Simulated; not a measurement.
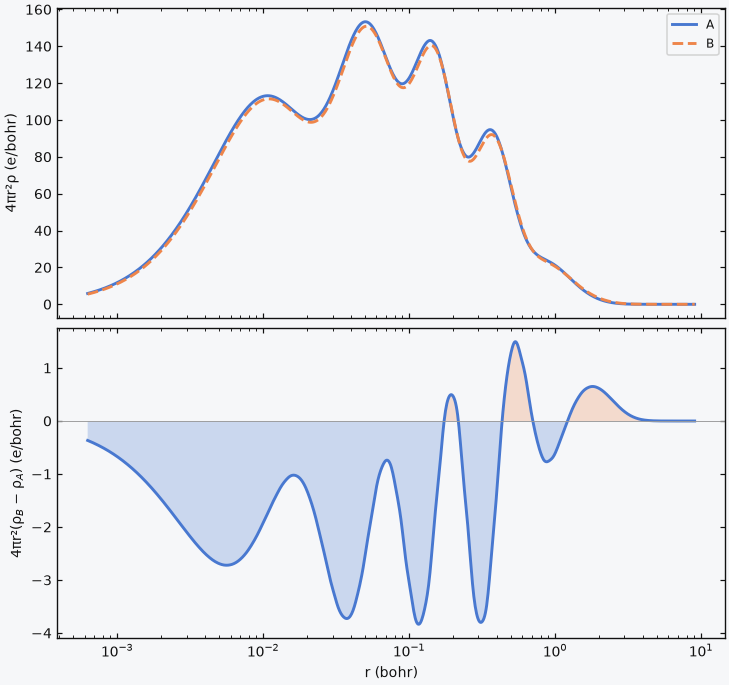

Two nuclei with the same 78 electrons, [Xe] 4f14 5d10, were computed: Hg²⁺; Tl³⁺. Method: scalar-relativistic Kohn-Sham, LB94 model potential, spin-unpolarised, spherical densities, finite nucleus; computed with the in-house radial solver.

The plot shows both radial densities and the radial density of run B less that of run A; on the logarithmic r axis, areas aren't charges.

### Assign A and B and describe the change of the density.

A is Tl³⁺; B is Hg²⁺. B holds 1.1 electrons more than A where the difference is positive (most at r = 0.53 bohr) and 1.1 electrons fewer where it is negative (most at r = 0.12 bohr), with no net change. The larger nuclear charge draws every shell in.

Run times: of two timed runs behind this, the shorter took 4.7 s of wall time and the longer 5.1 s, on one thread (processor not recorded).
